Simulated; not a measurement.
**What a change does: single-point calculation on Ca3CS**

System: Ca3CS (Pm-3m, 5 atoms in the cell).
Method of run 1: DFT PBE, scalar-relativistic, plane waves, PAW, no spin polarisation.

Text and figures count atoms from 1; the logs count them from 0 in places.

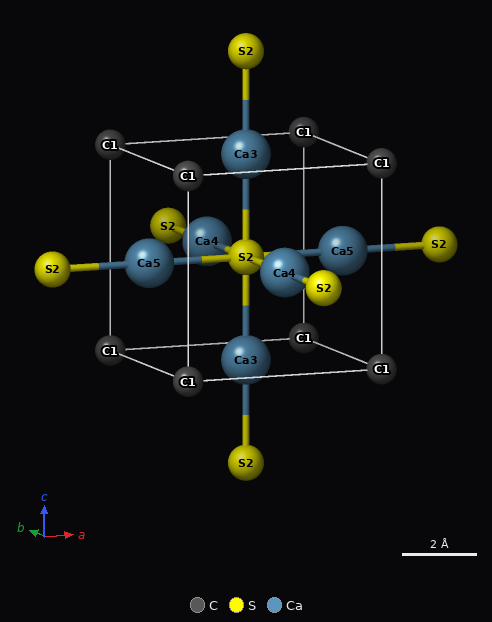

The structure (ball-and-stick view of the cell of the calculation, seen slightly off an axis; bonded neighbours outside the cell are drawn too; atoms are numbered from 1 in the order of the input). An atom can appear more than once, as a periodic image.

### Input file, run 1
```yaml
crystal:
  lattice:
    - [5.68, 0.0, 0.0]
    - [0.0, 5.68, 0.0]
    - [0.0, 0.0, 5.68]
  atoms:
    - { symbol: C, position: [0.0, 0.0, 0.0] }
    - { symbol: S, position: [0.5, 0.5, 0.5] }
    - { symbol: Ca, position: [0.5, 0.5, 0.0] }
    - { symbol: Ca, position: [0.5, 0.0, 0.5] }
    - { symbol: Ca, position: [0.0, 0.5, 0.5] }
basis:
  ecutwfc: 420
kpoints:
  mp_grid: { grid: [4, 4, 4] }
hamiltonian:
  xc: pbe
scf:
  occupations: { method: gaussian, width: 0.05 }
output:
  forces: true
  stress: true
  eigenvalues: true
```

Command:
```bash
dft run input.yaml --threads 1 --pin off --max-ram 1228MiB --backend cpu --events-out ev --progress --plain --runs-dir out
```

Hardware: 1 thread of Arm Neoverse N1, 54 GiB of memory available, shared host.

### Output, shortened to warnings, some set-up lines, iterations and results (run 1)
```
Basis set: ecut = 420 eV, 3695 PW (Γ), exchange–correlation on 80×80×80 points (8 copies of the dense FFT grid, shifted against one another)
Symmetry: 48 space group operations
k-points: 10 of 64
Initial density: superposition of atomic densities (neutral atoms: chi_scale 0, normalization atom), corrected by the library's trained network
[...]
SCF iter   1: F=—  HF=-6601.674326 eV  |F-HF|=—  |Δ(HF+E_count)|=         —  Δρ=1.62e-2  dr2=1.67e0  ethr=1.77e-3  ⟨swp⟩=9.8  Hψ=1433  notcnv=0
SCF iter   2: F=—  HF=-6601.551002 eV  |F-HF|=—  |Δ(HF+E_count)|=   1.23e-1  Δρ=2.47e-3  dr2=5.51e-2  ethr=1.77e-3  ⟨swp⟩=1.9  Hψ=360  notcnv=0  defer=6
SCF iter   3: F=—  HF=-6601.542958 eV  |F-HF|=—  |Δ(HF+E_count)|=   8.04e-3  Δρ=1.61e-3  dr2=1.40e-2  ethr=1.38e-4  ⟨swp⟩=2.1  Hψ=285  notcnv=0  defer=8
SCF iter   4: F=—  HF=-6601.538232 eV  |F-HF|=—  |Δ(HF+E_count)|=   4.73e-3  Δρ=3.55e-4  dr2=5.18e-4  ethr=3.51e-5  ⟨swp⟩=2.0  Hψ=324  notcnv=0  defer=8
SCF iter   5: F=—  HF=-6601.538219 eV  |F-HF|=—  |Δ(HF+E_count)|=   1.35e-5  Δρ=1.10e-4  dr2=3.68e-5  ethr=1.30e-6  ⟨swp⟩=2.1  Hψ=293  notcnv=0  defer=8
SCF iter   6: F=—  HF=-6601.538414 eV  |F-HF|=—  |Δ(HF+E_count)|=   1.96e-4  Δρ=2.10e-5  dr2=1.28e-6  ethr=9.21e-8  ⟨swp⟩=3.0  Hψ=469  notcnv=0  defer=8
SCF iter   7: F=-6601.538415 eV  HF=-6601.538415 eV  |F-HF|=4.10e-9  |Δ(HF+E_count)|=   6.50e-7  Δρ=4.93e-6  dr2=5.62e-8  ethr=2.50e-10  ⟨swp⟩=11.8  Hψ=1295  notcnv=0
SCF 1 converged in 7 iterations: F = -6601.538415 eV  dr2 = 5.62e-8
SCF converged after 7 iterations
Free energy (F): -6601.538415 eV
Harris-Foulkes:  -6601.538415 eV  (|F-HF|=4.10e-9)
Internal energy: -6601.535474 eV  (E = F + TS)
E sigma→0 (E₀):  -6601.536944 eV
Entropy (-TS):   -0.002941 eV (-0.588 meV/atom)
Fermi energy:    3.969536 eV
--- Per-component energies (eV) ---
  E_band       = -596.399279
  E_kinetic    = 1003.435391
  E_local      = -3109.151786  (includes V_loc(G=0)·N_el)
  E_nonlocal   = 245.989540
  E_hartree    = 1056.862609
  E_xc         = -547.837830
  E_vxc        = -648.283113  (∫ρ·V_xc dr)
  E_paw        = -3272.054186  (= ΣΔE_a)
  E_vpaw       = -202.113543  (= ΣTr[D̂ρ^β])
  E_aug_tail   = -0.000014  (compensation charges beyond the density's cutoff)
  E_ewald      = -1978.779198
  E_smearing   = -0.002941  (= −TS)
  E_closure    = -0.000000  (closes the sum)
  Σ components = -6601.538415   (vs F -6601.538415, Δ=0.00e0)
--- Forces (eV/Å), atoms counted from 1 ---
  atom   1  C     -0.00000000     0.00000000     0.00000000
  atom   2  S      0.00000000     0.00000000     0.00000000
  atom   3  Ca    -0.00000000     0.00000000     0.00000000
  atom   4  Ca    -0.00000000    -0.00000000     0.00000000
  atom   5  Ca     0.00000000     0.00000000     0.00000000
  max |Σ_I F_I| component: 4.22e-29 eV/Å
--- Stress (GPa, compression-positive) ---
       -5.804090      -0.000000       0.000000
       -0.000000      -5.804090       0.000000
        0.000000       0.000000      -5.804090
  P = ⅓ Tr σ = -5.8041 GPa (-58.041 kbar)
```

The input of run 2 differs as follows (lines with − go, lines with + come):
```diff
-    - [5.68, 0.0, 0.0]
-    - [0.0, 5.68, 0.0]
-    - [0.0, 0.0, 5.68]
+    - [5.1864249669, 0.0, 0.0]
+    - [0.0, 5.1864249669, 0.0]
+    - [0.0, 0.0, 5.1864249669]
```

Predict how the results change.

With the same functional and potentials, run 2 lies 204.4 meV per atom lower. The pressure goes from −5.80 to −0.25 GPa. The volume per atom goes from 36.65 to 27.90 Å³. The number of SCF iterations is the same. The plane waves at Γ go from 3695 to 2777.

### Output, shortened to warnings, some set-up lines, iterations and results (run 2)
```
Basis set: ecut = 420 eV, 2777 PW (Γ), exchange–correlation on 72×72×72 points (8 copies of the dense FFT grid, shifted against one another)
Symmetry: 48 space group operations
k-points: 10 of 64
Initial density: superposition of atomic densities (neutral atoms: chi_scale 0, normalization atom), corrected by the library's trained network
[...]
SCF iter   1: F=—  HF=-6602.578507 eV  |F-HF|=—  |Δ(HF+E_count)|=         —  Δρ=7.12e-3  dr2=2.24e-1  ethr=1.77e-3  ⟨swp⟩=8.9  Hψ=1361  notcnv=0
SCF iter   2: F=—  HF=-6602.583036 eV  |F-HF|=—  |Δ(HF+E_count)|=   4.53e-3  Δρ=8.51e-3  dr2=2.19e-1  ethr=5.61e-4  ⟨swp⟩=2.2  Hψ=443  notcnv=0  defer=8
SCF iter   3: F=—  HF=-6602.560471 eV  |F-HF|=—  |Δ(HF+E_count)|=   2.26e-2  Δρ=1.40e-3  dr2=2.87e-3  ethr=5.47e-4  ⟨swp⟩=2.0  Hψ=294  notcnv=0  defer=8
SCF iter   4: F=—  HF=-6602.560538 eV  |F-HF|=—  |Δ(HF+E_count)|=   6.71e-5  Δρ=1.83e-4  dr2=4.32e-5  ethr=7.18e-6  ⟨swp⟩=2.1  Hψ=414  notcnv=0  defer=7
SCF iter   5: F=—  HF=-6602.560362 eV  |F-HF|=—  |Δ(HF+E_count)|=   1.76e-4  Δρ=4.81e-5  dr2=6.57e-6  ethr=1.08e-7  ⟨swp⟩=2.0  Hψ=327  notcnv=0  defer=7
SCF iter   6: F=—  HF=-6602.560364 eV  |F-HF|=—  |Δ(HF+E_count)|=   1.80e-6  Δρ=1.34e-5  dr2=4.92e-7  ethr=1.64e-8  ⟨swp⟩=2.0  Hψ=297  notcnv=0  defer=7
SCF iter   7: F=-6602.560364 eV  HF=-6602.560364 eV  |F-HF|=1.62e-8  |Δ(HF+E_count)|=   1.39e-7  Δρ=3.90e-6  dr2=4.53e-8  ethr=2.50e-10  ⟨swp⟩=8.9  Hψ=1026  notcnv=0
SCF 1 converged in 7 iterations: F = -6602.560364 eV  dr2 = 4.53e-8
SCF converged after 7 iterations
Free energy (F): -6602.560364 eV
Harris-Foulkes:  -6602.560364 eV  (|F-HF|=1.62e-8)
Internal energy: -6602.557949 eV  (E = F + TS)
E sigma→0 (E₀):  -6602.559156 eV
Entropy (-TS):   -0.002415 eV (-0.483 meV/atom)
Fermi energy:    6.103946 eV
--- Per-component energies (eV) ---
  E_band       = -507.219039
  E_kinetic    = 1018.458774
  E_local      = -2834.760345  (includes V_loc(G=0)·N_el)
  E_nonlocal   = 246.796667
  E_hartree    = 960.854723
  E_xc         = -553.841736
  E_vxc        = -656.403162  (∫ρ·V_xc dr)
  E_paw        = -3272.972902  (= ΣΔE_a)
  E_vpaw       = -203.024289  (= ΣTr[D̂ρ^β])
  E_aug_tail   = -0.000013  (compensation charges beyond the density's cutoff)
  E_ewald      = -2167.093116
  E_smearing   = -0.002415  (= −TS)
  E_closure    = 0.000000  (closes the sum)
  Σ components = -6602.560364   (vs F -6602.560364, Δ=0.00e0)
--- Forces (eV/Å), atoms counted from 1 ---
  atom   1  C     -0.00000000    -0.00000000     0.00000000
  atom   2  S      0.00000000    -0.00000000     0.00000000
  atom   3  Ca     0.00000000    -0.00000000     0.00000000
  atom   4  Ca    -0.00000000    -0.00000000    -0.00000000
  atom   5  Ca     0.00000000    -0.00000000    -0.00000000
  max |Σ_I F_I| component: 5.75e-29 eV/Å
--- Stress (GPa, compression-positive) ---
       -0.253296      -0.000000       0.000000
       -0.000000      -0.253296       0.000000
        0.000000       0.000000      -0.253296
  P = ⅓ Tr σ = -0.2533 GPa (-2.533 kbar)
```

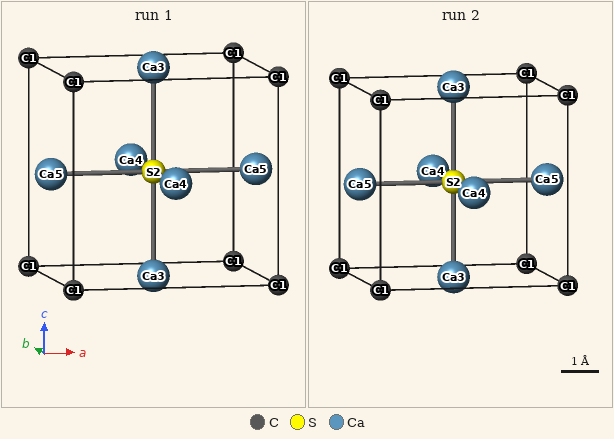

The two input geometries at one scale (ball-and-stick view of the cell of the calculation, seen slightly off an axis). The atoms keep their places relative to the cell (all moves are under 0.005 Å). Cell: a = b = c 5.680 → 5.186 Å (−8.7 %). Volume −23.9 %. Among the contacts that change: S2–Ca3 2.840 → 2.593 Å.

### The two runs side by side

| quantity | run 1 | run 2 |
| --- | --- | --- |
| outcome | converged | converged |
| free energy per atom (eV) | −1320.3077 | −1320.5121 |
| energy per atom, smearing taken to zero (eV) | −1320.3074 | −1320.5118 |
| gap on the mesh (eV) | 0.00 | 0.00 |
| pressure (GPa) | −5.80 | −0.25 |
| volume per atom (Å³) | 36.65 | 27.90 |
| largest force (eV/Å) | 0.000 | 0.000 |
| SCF iterations | 7 | 7 |
| irreducible k-points | 10 | 10 |
| plane waves at Γ | 3695 | 2777 |
| wall time (shared host) | 6.6 s | 4.8 s |

For run 1: The cell is under a tension of 5.8 GPa at this level, so it is not at its equilibrium volume.
